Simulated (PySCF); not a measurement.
**Geometry relaxation of CH₈ClNSi₂ (part 1 of 2)**

System: CH₈ClNSi₂, SMILES N[SiH](Cl)C[SiH3].
Method: PBE0-D3(BJ)/def2-SVP geometry optimisation, gas phase (PySCF 2.14.0).

Figures and captions count atoms from 1; PySCF's output counts them from 0.

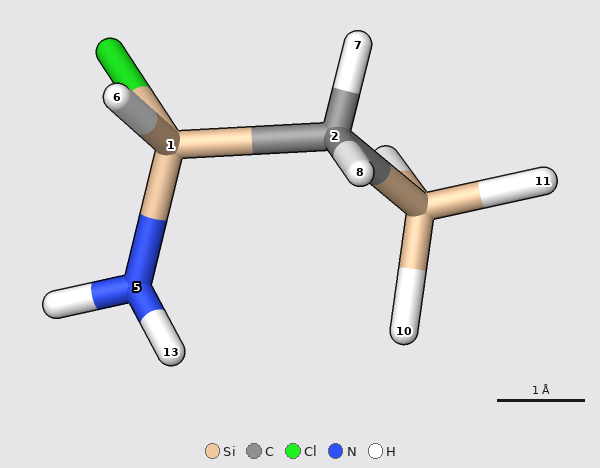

Fig. 1: The starting structure (stick view, seen at a tilt; atoms are numbered from 1 in the order of the input). Bond lengths as drawn: Cl–Si 2.01 Å, C–H 1.09 to 1.10 Å, C–Si 1.91 Å, H–N 1.00 to 1.03 Å, H–Si 1.44 to 1.49 Å and N–Si 1.73 Å.

Results in brief:

```json
{"quantity": "outcome", "value": "converged"}
{"quantity": "total energy", "value": "−1136.050536 hartree"}
{"quantity": "dipole moment", "value": "1.88 D"}
{"quantity": "point group", "value": "C1"}
{"quantity": "hardware", "value": "1 CPU thread, shared host"}
{"quantity": "wall time", "value": "4.4 min"}
{"quantity": "peak memory", "value": "0.67 GiB"}
```

Input file:
```
{"job": {"xc": "PBE0", "basis": "def2-SVP", "d3": "d3bj", "grid": 2, "kind": "geom", "shake": 0.01}, "charge": 0, "multiplicity": 1}
Si     1.258168     0.503360    -0.272130
C     -0.349616     0.745050     0.739468
Si    -1.492575    -0.778882     0.875433
Cl     2.549575    -0.744079     0.626775
N      0.816640    -0.244601    -1.767138
H      1.955678     1.807552    -0.409578
H     -0.055585     1.068667     1.745534
H     -0.903018     1.578011     0.312286
H     -0.737730    -1.915641     1.435533
H     -2.034067    -1.100076    -0.421804
H     -2.584322    -0.446784     1.802682
H      1.545660    -0.629196    -2.333262
H      0.041402     0.139248    -2.326393
```

The first line tells a small driver script what to run in PySCF; the rest is the geometry in Å.

Run as:
```bash
OMP_NUM_THREADS=1 python <driver script> task.json out
```

What the program printed:
```
step   0  E = -1136.04175678  max force = 0.036732
step   1  E = -1136.04670038  max force = 0.007588
step   2  E = -1136.04705006  max force = 0.003647
step   3  E = -1136.04719340  max force = 0.000963
step   4  E = -1136.04726234  max force = 0.001964
step   5  E = -1136.04737924  max force = 0.003332
step   6  E = -1136.04746427  max force = 0.002843
step   7  E = -1136.04752937  max force = 0.001254
step   8  E = -1136.04757610  max force = 0.000810
step   9  E = -1136.04764036  max force = 0.001969
step  10  E = -1136.04806027  max force = 0.007572
step  11  E = -1136.04847642  max force = 0.003759
step  12  E = -1136.04885269  max force = 0.002852
step  13  E = -1136.04911292  max force = 0.004116
step  14  E = -1136.04912061  max force = 0.015186
step  15  E = -1136.04996088  max force = 0.004657
step  16  E = -1136.05016416  max force = 0.003044
step  17  E = -1136.05034308  max force = 0.002331
step  18  E = -1136.05040081  max force = 0.000862
step  19  E = -1136.05044187  max force = 0.000845
step  20  E = -1136.05050895  max force = 0.001034
step  21  E = -1136.05052475  max force = 0.000487
step  22  E = -1136.05053647  max force = 0.000261
optimisation converged
```

Trajectory as extended XYZ (Å, eV, eV/Å), 23 frames, from step=0 to step=22:
```
13
Properties=species:S:1:pos:R:3:forces:R:3 step=0 energy=-30913.27078
Si    1.2582    0.5034   -0.2721   -1.8888   0.7790  -0.4469
C    -0.3496    0.7450    0.7395    0.8295  -0.8267  -0.2346
Si   -1.4926   -0.7789    0.8754    0.9670   0.8940   0.5078
Cl    2.5496   -0.7441    0.6268    0.8259  -0.8105   0.6529
N     0.8166   -0.2446   -1.7671   -0.8666   0.5003   0.2424
H     1.9557    1.8075   -0.4096    0.1362   0.1420   0.0686
H    -0.0556    1.0687    1.7455    0.0385   0.0227   0.2534
H    -0.9030    1.5780    0.3123   -0.3110   0.4241  -0.3010
H    -0.7377   -1.9156    1.4355    0.1498  -0.3173   0.0554
H    -2.0341   -1.1001   -0.4218   -0.4246  -0.3040  -0.8898
H    -2.5843   -0.4468    1.8027   -0.4314   0.0460   0.2716
H     1.5457   -0.6292   -2.3333    0.4000  -0.2527  -0.5376
H     0.0414    0.1393   -2.3264    0.5755  -0.2968   0.3578
13
Properties=species:S:1:pos:R:3:forces:R:3 step=1 energy=-30913.40530
Si    1.4722    0.5765   -0.4506    0.3902  -0.1815   0.3555
C    -0.0075    0.8791    0.6424   -0.1631   0.0451  -0.1189
Si   -1.1615   -0.6028    0.8361   -0.0172  -0.0313   0.0285
Cl    2.8115   -0.7147    0.5238   -0.2249   0.2009  -0.1547
N     0.9994   -0.2433   -1.8869    0.1426   0.0280   0.0664
H     2.2523    1.8433   -0.6100   -0.0327  -0.0396  -0.0730
H     0.3396    1.2047    1.6387    0.0630  -0.0392  -0.0558
H    -0.5807    1.7312    0.2261    0.0180  -0.0851   0.0271
H    -0.4160   -1.7886    1.3545   -0.0015   0.0358   0.0002
H    -1.7785   -0.9633   -0.4735   -0.0163   0.0159  -0.0528
H    -2.2769   -0.2783    1.7817    0.0489   0.0118   0.0126
H     1.7091   -0.6363   -2.4979   -0.0591   0.0269   0.0399
H     0.1966    0.0759   -2.4118   -0.1479   0.0123  -0.0750
13
Properties=species:S:1:pos:R:3:forces:R:3 step=2 energy=-30913.41482
Si    1.4824    0.5789   -0.4396    0.1876  -0.1402   0.1780
C    -0.0079    0.8773    0.6355   -0.0705   0.0394  -0.0515
Si   -1.1603   -0.6040    0.8254    0.0003  -0.0180  -0.0164
Cl    2.8113   -0.7072    0.5333   -0.1202   0.1207  -0.0751
N     0.9957   -0.2409   -1.8697   -0.0035   0.0416  -0.0534
H     2.2595    1.8417   -0.6214   -0.0025  -0.0022  -0.0264
H     0.3442    1.1994    1.6298    0.0109  -0.0087   0.0129
H    -0.5825    1.7257    0.2204    0.0039  -0.0126   0.0046
H    -0.4111   -1.7880    1.3378    0.0000  -0.0014  -0.0002
H    -1.7831   -0.9538   -0.4873   -0.0071   0.0158   0.0010
H    -2.2641   -0.2769    1.7813    0.0140   0.0018   0.0150
H     1.6961   -0.6379   -2.4861   -0.0183  -0.0004  -0.0204
H     0.1795    0.0693   -2.3867    0.0055  -0.0360   0.0317
13
Properties=species:S:1:pos:R:3:forces:R:3 step=3 energy=-30913.41872
Si    1.4923    0.5787   -0.4315   -0.0232  -0.0495  -0.0120
C    -0.0088    0.8780    0.6304    0.0201   0.0211  -0.0040
Si   -1.1608   -0.6033    0.8158    0.0125   0.0041  -0.0116
Cl    2.8132   -0.6931    0.5469   -0.0070   0.0132   0.0119
N     0.9986   -0.2431   -1.8598    0.0226   0.0235  -0.0288
H     2.2648    1.8410   -0.6303    0.0091   0.0061   0.0015
H     0.3450    1.1950    1.6260   -0.0245   0.0016   0.0205
H    -0.5833    1.7261    0.2176    0.0041   0.0181  -0.0092
H    -0.4102   -1.7925    1.3130   -0.0008  -0.0116  -0.0090
H    -1.7978   -0.9348   -0.4953   -0.0069   0.0062   0.0140
H    -2.2497   -0.2780    1.7887   -0.0046  -0.0083   0.0093
H     1.6891   -0.6402   -2.4867   -0.0036   0.0000  -0.0220
H     0.1672    0.0497   -2.3621    0.0022  -0.0243   0.0394
13
Properties=species:S:1:pos:R:3:forces:R:3 step=4 energy=-30913.42059
Si    1.4978    0.5775   -0.4278   -0.1010   0.0190  -0.0865
C    -0.0079    0.8813    0.6275    0.0352   0.0077   0.0168
Si   -1.1609   -0.5999    0.8079    0.0100   0.0122   0.0031
Cl    2.8154   -0.6804    0.5619    0.0493  -0.0433   0.0527
N     1.0029   -0.2487   -1.8535    0.0329   0.0157  -0.0111
H     2.2668    1.8407   -0.6360    0.0129  -0.0001   0.0069
H     0.3440    1.1935    1.6257   -0.0288   0.0031   0.0111
H    -0.5801    1.7314    0.2163    0.0073   0.0169  -0.0122
H    -0.4096   -1.7973    1.2846    0.0004  -0.0089  -0.0133
H    -1.8129   -0.9136   -0.5001   -0.0077   0.0012   0.0080
H    -2.2384   -0.2834    1.7965   -0.0057  -0.0092   0.0030
H     1.6864   -0.6424   -2.4899   -0.0012   0.0054  -0.0130
H     0.1563    0.0249   -2.3402   -0.0035  -0.0197   0.0345
13
Properties=species:S:1:pos:R:3:forces:R:3 step=5 energy=-30913.42377
Si    1.5080    0.5760   -0.4212   -0.1713   0.1167  -0.1498
C    -0.0047    0.8910    0.6225    0.0328  -0.0157   0.0380
Si   -1.1618   -0.5894    0.7884   -0.0001   0.0132   0.0263
Cl    2.8228   -0.6513    0.5992    0.1119  -0.1068   0.0983
N     1.0129   -0.2646   -1.8376    0.0390   0.0088   0.0104
H     2.2713    1.8395   -0.6499    0.0174  -0.0150   0.0074
H     0.3405    1.1919    1.6268   -0.0193   0.0045  -0.0065
H    -0.5697    1.7472    0.2142    0.0103   0.0064  -0.0146
H    -0.4086   -1.8065    1.2095    0.0020  -0.0013  -0.0148
H    -1.8489   -0.8591   -0.5113   -0.0053  -0.0037  -0.0061
H    -2.2140   -0.3008    1.8127   -0.0028  -0.0042  -0.0070
H     1.6812   -0.6472   -2.4961    0.0038   0.0126   0.0029
H     0.1307   -0.0430   -2.2845   -0.0183  -0.0155   0.0156
13
Properties=species:S:1:pos:R:3:forces:R:3 step=6 energy=-30913.42609
Si    1.5150    0.5762   -0.4166   -0.1462   0.1294  -0.1251
C    -0.0017    0.9005    0.6195    0.0155  -0.0260   0.0370
Si   -1.1635   -0.5782    0.7704   -0.0088   0.0059   0.0329
Cl    2.8309   -0.6258    0.6353    0.1028  -0.1016   0.0908
N     1.0218   -0.2795   -1.8225    0.0272   0.0171   0.0103
H     2.2769    1.8370   -0.6637    0.0170  -0.0223   0.0024
H     0.3365    1.1919    1.6289   -0.0019   0.0048  -0.0159
H    -0.5586    1.7626    0.2123    0.0068  -0.0049  -0.0122
H    -0.4095   -1.8126    1.1363    0.0013   0.0041  -0.0087
H    -1.8805   -0.8063   -0.5218    0.0006  -0.0046  -0.0135
H    -2.1942   -0.3185    1.8239    0.0005   0.0028  -0.0107
H     1.6778   -0.6490   -2.5001    0.0074   0.0137   0.0111
H     0.1089   -0.1147   -2.2293   -0.0223  -0.0182   0.0017
13
Properties=species:S:1:pos:R:3:forces:R:3 step=7 energy=-30913.42786
Si    1.5176    0.5775   -0.4144   -0.0557   0.0645  -0.0434
C    -0.0002    0.9063    0.6185   -0.0028  -0.0216   0.0168
Si   -1.1666   -0.5699    0.7599   -0.0109   0.0001   0.0197
Cl    2.8357   -0.6122    0.6620    0.0398  -0.0463   0.0405
N     1.0289   -0.2873   -1.8141    0.0053   0.0317  -0.0023
H     2.2837    1.8327   -0.6727    0.0124  -0.0177  -0.0014
H     0.3332    1.1937    1.6303    0.0142   0.0048  -0.0145
H    -0.5504    1.7718    0.2093   -0.0032  -0.0109  -0.0051
H    -0.4135   -1.8148    1.0900    0.0000   0.0054   0.0014
H    -1.8990   -0.7715   -0.5290    0.0062  -0.0036  -0.0118
H    -2.1856   -0.3279    1.8283    0.0015   0.0075  -0.0083
H     1.6796   -0.6431   -2.5037    0.0069   0.0097   0.0104
H     0.0962   -0.1716   -2.1916   -0.0138  -0.0235  -0.0020
13
Properties=species:S:1:pos:R:3:forces:R:3 step=8 energy=-30913.42913
Si    1.5180    0.5779   -0.4132    0.0261  -0.0168   0.0274
C    -0.0003    0.9079    0.6177   -0.0110  -0.0074  -0.0050
Si   -1.1703   -0.5656    0.7570   -0.0057  -0.0017   0.0012
Cl    2.8344   -0.6123    0.6781   -0.0227   0.0111  -0.0100
N     1.0349   -0.2861   -1.8135   -0.0092   0.0417  -0.0162
H     2.2919    1.8268   -0.6741    0.0078  -0.0073  -0.0009
H     0.3312    1.1967    1.6293    0.0193   0.0045  -0.0070
H    -0.5471    1.7733    0.2040   -0.0121  -0.0094   0.0028
H    -0.4195   -1.8140    1.0779   -0.0013   0.0033   0.0092
H    -1.9029   -0.7597   -0.5337    0.0082  -0.0027  -0.0045
H    -2.1883   -0.3254    1.8262   -0.0012   0.0074  -0.0044
H     1.6862   -0.6289   -2.5088    0.0036   0.0035   0.0035
H     0.0916   -0.2072   -2.1742   -0.0019  -0.0261   0.0040
13
Properties=species:S:1:pos:R:3:forces:R:3 step=9 energy=-30913.43088
Si    1.5201    0.5767   -0.4098    0.0947  -0.1013   0.0891
C    -0.0013    0.9095    0.6143   -0.0109   0.0117  -0.0245
Si   -1.1763   -0.5594    0.7534    0.0014   0.0008  -0.0144
Cl    2.8266   -0.6174    0.7032   -0.0792   0.0639  -0.0553
N     1.0448   -0.2793   -1.8153   -0.0146   0.0564  -0.0376
H     2.3078    1.8156   -0.6712    0.0026   0.0038  -0.0009
H     0.3278    1.2026    1.6250    0.0172   0.0033   0.0036
H    -0.5440    1.7735    0.1925   -0.0196  -0.0048   0.0106
H    -0.4302   -1.8111    1.0711   -0.0026  -0.0006   0.0167
H    -1.9041   -0.7489   -0.5417    0.0096  -0.0037   0.0043
H    -2.1959   -0.3155    1.8191   -0.0068   0.0045  -0.0012
H     1.6961   -0.5998   -2.5205    0.0009  -0.0064  -0.0056
H     0.0882   -0.2629   -2.1474    0.0072  -0.0276   0.0150
13
Properties=species:S:1:pos:R:3:forces:R:3 step=10 energy=-30913.44231
Si    1.5273    0.5664   -0.3950    0.2990  -0.3799   0.3893
C    -0.0087    0.9197    0.5962    0.0258   0.0748  -0.0562
Si   -1.2080   -0.5265    0.7387    0.0058   0.0300  -0.1018
Cl    2.7729   -0.6424    0.8205   -0.2492   0.2122  -0.2074
N     1.0832   -0.2386   -1.8294   -0.0458   0.1433  -0.1926
H     2.3802    1.7551   -0.6584   -0.0311   0.0453  -0.0452
H     0.3104    1.2303    1.6034    0.0019   0.0031   0.0491
H    -0.5324    1.7769    0.1391   -0.0462   0.0087   0.0298
H    -0.4860   -1.7954    1.0396   -0.0003  -0.0186   0.0488
H    -1.9202   -0.6937   -0.5722    0.0177  -0.0169   0.0463
H    -2.2311   -0.2663    1.7938   -0.0247  -0.0065   0.0168
H     1.7282   -0.4410   -2.5804    0.0454  -0.0452  -0.0373
H     0.1439   -0.5608   -2.0232    0.0017  -0.0504   0.0604
13
Properties=species:S:1:pos:R:3:forces:R:3 step=11 energy=-30913.45363
Si    1.5296    0.5568   -0.3942    0.1598  -0.1933   0.1749
C    -0.0085    0.9194    0.5946    0.0083   0.0431  -0.0447
Si   -1.2083   -0.5262    0.7464    0.0055   0.0131  -0.0131
Cl    2.7526   -0.6577    0.8119   -0.1164   0.0903  -0.0913
N     1.0906   -0.2235   -1.8479   -0.0285   0.1508  -0.1219
H     2.3786    1.7514   -0.6523   -0.0179   0.0144  -0.0201
H     0.3073    1.2317    1.6039    0.0080  -0.0115   0.0006
H    -0.5345    1.7757    0.1373   -0.0228  -0.0092   0.0213
H    -0.4887   -1.7906    1.0778   -0.0029   0.0048   0.0295
H    -1.9141   -0.7184   -0.5613    0.0057  -0.0148  -0.0003
H    -2.2393   -0.2543    1.7931   -0.0084  -0.0017  -0.0030
H     1.7398   -0.4252   -2.5976   -0.0001  -0.0231   0.0222
H     0.1543   -0.5557   -2.0390    0.0096  -0.0629   0.0458
```

Hardware: one thread of Arm Neoverse V1. The machine was shared with other jobs.
